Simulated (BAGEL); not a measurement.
# HF/6-31G(d) (density fitting with qzvpp-jkfit, spherical functions) run of C3H4FO− (SMILES C/C([O-])=C\F)

What is the energy change on altering one bond length of C3H4FO− at HF/6-31G* (density fitting with qzvpp-jkfit, spherical functions)? 

The calculation is run with BAGEL 1.2.2.

## Step 1: Starting point

The species is C3H4FO− (9 atoms), meant as a singlet with charge -1. As SMILES, `C/C([O-])=C\F`. The coordinates come from a GFN2-xTB relaxation.

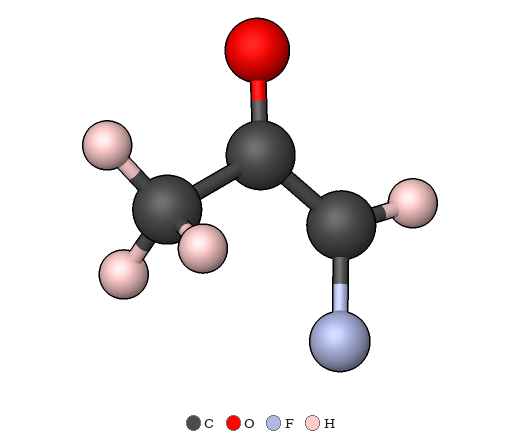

The structure, seen from a chosen angle (carbon dark grey, oxygen red, fluorine light blue, hydrogen pink).

## Step 2: A single-point energy at HF/6-31G(d) (density fitting with qzvpp-jkfit, spherical functions)

input.json

```json
{ "bagel": [

{
  "title": "molecule",
  "basis": "6-31gs.json",
  "df_basis": "qzvpp-jkfit",
  "angstrom": true,
  "geometry": [
    { "atom": "C", "xyz": [      -0.010330,      -0.822360,      -0.765880 ] },
    { "atom": "C", "xyz": [       0.501460,      -0.012510,       0.445050 ] },
    { "atom": "O", "xyz": [       1.549860,      -0.398710,       1.043670 ] },
    { "atom": "C", "xyz": [      -0.224780,       1.076820,       0.786950 ] },
    { "atom": "F", "xyz": [      -1.385140,       1.449610,       0.073730 ] },
    { "atom": "H", "xyz": [      -1.025060,      -1.178630,      -0.585270 ] },
    { "atom": "H", "xyz": [       0.645600,      -1.675650,      -0.931410 ] },
    { "atom": "H", "xyz": [      -0.022980,      -0.200420,      -1.661720 ] },
    { "atom": "H", "xyz": [      -0.028630,       1.761850,       1.594890 ] }
  ]
},

{ "title": "hf", "charge": -1 },

{ "title": "print", "file": "orbitals.molden", "orbitals": true }

]}
```

The basis set 6-31G* is read from a file made from the Basis Set Exchange's data (not shown).

The run is started by

```bash
$ BAGEL_NUM_THREADS=1 BAGEL input.json > input.out
```

Standard output:

```text
* using 1 threads per process

  ===============================================================
  ===============================================================

  *** Geometry ***

  { "atom" : "C", "xyz" : [     -0.019521,     -1.554035,     -1.447303 ] },
  { "atom" : "C", "xyz" : [      0.947622,     -0.023640,      0.841023 ] },
  { "atom" : "O", "xyz" : [      2.928811,     -0.753453,      1.972250 ] },
  { "atom" : "C", "xyz" : [     -0.424773,      2.034895,      1.487120 ] },
  { "atom" : "F", "xyz" : [     -2.617535,      2.739366,      0.139330 ] },
  { "atom" : "H", "xyz" : [     -1.937083,     -2.227288,     -1.106000 ] },
  { "atom" : "H", "xyz" : [      1.220007,     -3.166520,     -1.760110 ] },
  { "atom" : "H", "xyz" : [     -0.043426,     -0.378739,     -3.140196 ] },
  { "atom" : "H", "xyz" : [     -0.054103,      3.329414,      3.013905 ] },

  Number of auxiliary basis functions:      451

  Since a DF basis is specified, we compute 2- and 3-index integrals:
    o Being stored without compression. Storage requirement is 0.022 GB

  Number of basis functions:       78
  Number of electrons      :       39

    * METHOD: MOLECULE                             0.21

  *** RHF ***

  === Nuclear Repulsion ===
   164.4126459913

      * DIIS with orbital gradients will be used.

  === RHF iteration (6-31gs.json) ===
      0       -289.89160964          0.02245521           0.05
      1       -290.06395300          0.01552995           0.05
      2       -290.16738349          0.00236266           0.05
      3       -290.17039093          0.00085214           0.05
      4       -290.17084565          0.00021321           0.05
      5       -290.17089662          0.00010545           0.05
      6       -290.17091014          0.00004911           0.05
      7       -290.17091402          0.00001159           0.05
      8       -290.17091414          0.00000445           0.05
      9       -290.17091415          0.00000239           0.05
     10       -290.17091416          0.00000047           0.05
     11       -290.17091416          0.00000021           0.05
     12       -290.17091416          0.00000006           0.05
     13       -290.17091416          0.00000002           0.05
     14       -290.17091416          0.00000001           0.05
    * SCF iteration converged.

    * Permanent dipole moment:
           (    1.003642,    -0.037351,     0.879716) a.u.

    * METHOD: HF                                   0.87

    * METHOD: PRINT                                0.02

  ===============================================================
```

Wall time 1.2 s (1 thread of Arm Neoverse V1, shared host); peak memory 0.1 GiB.

## Step 3: The distorted shape

calc.json

```json
{ "bagel" : [

{
  "title" : "molecule",
  "basis" : "6-31gs.json",
  "df_basis" : "qzvpp-jkfit",
  "angstrom" : true,
  "geometry" : [
    { "atom" : "C", "xyz" : [      -0.324856,      -0.706498,      -0.945470 ] },
    { "atom" : "C", "xyz" : [       0.186934,       0.103352,       0.265460 ] },
    { "atom" : "O", "xyz" : [       1.549860,      -0.398710,       1.043670 ] },
    { "atom" : "C", "xyz" : [      -0.539306,       1.192682,       0.607360 ] },
    { "atom" : "F", "xyz" : [      -1.699666,       1.565472,      -0.105860 ] },
    { "atom" : "H", "xyz" : [      -1.339586,      -1.062768,      -0.764860 ] },
    { "atom" : "H", "xyz" : [       0.331074,      -1.559788,      -1.111000 ] },
    { "atom" : "H", "xyz" : [      -0.337506,      -0.084558,      -1.841310 ] },
    { "atom" : "H", "xyz" : [      -0.343156,       1.877712,       1.415300 ] }
  ]
},

{ "title" : "hf", "charge" : -1 },

{ "title" : "print", "file" : "orbitals.molden", "orbitals" : true }

]}
```

The basis set 6-31G* is read from a file made from the Basis Set Exchange's data (not shown).

The run is started by

```bash
$ BAGEL_NUM_THREADS=1 BAGEL calc.json > calc.out
```

Standard output:

```text
* using 1 threads per process

  ===============================================================
  ===============================================================

  *** Geometry ***

  { "atom" : "C", "xyz" : [     -0.613889,     -1.335088,     -1.786679 ] },
  { "atom" : "C", "xyz" : [      0.353254,      0.195307,      0.501647 ] },
  { "atom" : "O", "xyz" : [      2.928811,     -0.753453,      1.972250 ] },
  { "atom" : "C", "xyz" : [     -1.019141,      2.253842,      1.147744 ] },
  { "atom" : "F", "xyz" : [     -3.211903,      2.958313,     -0.200046 ] },
  { "atom" : "H", "xyz" : [     -2.531451,     -2.008340,     -1.445376 ] },
  { "atom" : "H", "xyz" : [      0.625639,     -2.947572,     -2.099486 ] },
  { "atom" : "H", "xyz" : [     -0.637794,     -0.159791,     -3.479572 ] },
  { "atom" : "H", "xyz" : [     -0.648471,      3.548361,      2.674529 ] },

  Number of auxiliary basis functions:      451

  Since a DF basis is specified, we compute 2- and 3-index integrals:
    o Being stored without compression. Storage requirement is 0.022 GB

  Number of basis functions:       78
  Number of electrons      :       39

    * METHOD: MOLECULE                             0.21

  *** RHF ***

  === Nuclear Repulsion ===
   155.6656379947

      * DIIS with orbital gradients will be used.

  === RHF iteration (6-31gs.json) ===
      0       -289.73652732          0.02522071           0.05
      1       -289.83718409          0.02247444           0.05
      2       -290.08040647          0.00373678           0.05
      3       -290.08818778          0.00141069           0.05
      4       -290.08987379          0.00056674           0.05
      5       -290.09026951          0.00027452           0.05
      6       -290.09039237          0.00011767           0.05
      7       -290.09041599          0.00002891           0.05
      8       -290.09041639          0.00001944           0.05
      9       -290.09041667          0.00000543           0.05
     10       -290.09041671          0.00000245           0.05
     11       -290.09041672          0.00000122           0.05
     12       -290.09041672          0.00000049           0.05
     13       -290.09041672          0.00000026           0.05
     14       -290.09041672          0.00000012           0.05
     15       -290.09041672          0.00000006           0.05
     16       -290.09041672          0.00000002           0.05
     17       -290.09041672          0.00000001           0.05
    * SCF iteration converged.

    * Permanent dipole moment:
           (    1.700601,    -0.482243,     1.103980) a.u.

    * METHOD: HF                                   1.01

    * METHOD: PRINT                                0.02

  ===============================================================
```

Run time: 1.4 s. Hardware: 1 thread of Arm Neoverse V1, shared host; peak memory 0.1 GiB.

## Step 4: Outcome

At HF/6-31G* (density fitting with qzvpp-jkfit, spherical functions):

```
                                                              quantity          value
                                             first shape: total energy  -290.17091 Eh
                                              first shape: HOMO energy       -1.66 eV
                                              first shape: LUMO energy       11.74 eV
    first shape: HOMO–LUMO gap (to an unbound level, set by the basis)       13.40 eV
                                         distorted shape: total energy  -290.09042 Eh
                                          distorted shape: HOMO energy       -2.80 eV
                                          distorted shape: LUMO energy       10.70 eV
distorted shape: HOMO–LUMO gap (to an unbound level, set by the basis)       13.50 eV
     energy change with the C2–O3 bond stretched from 1.268 to 1.648 Å       2.190 eV
```

What this shows: With the C2–O3 bond stretched from 1.268 to 1.648 Å the energy rises by 2.19 eV (51 kcal/mol). The first shape isn't relaxed at this level, so the change isn't measured from a minimum.
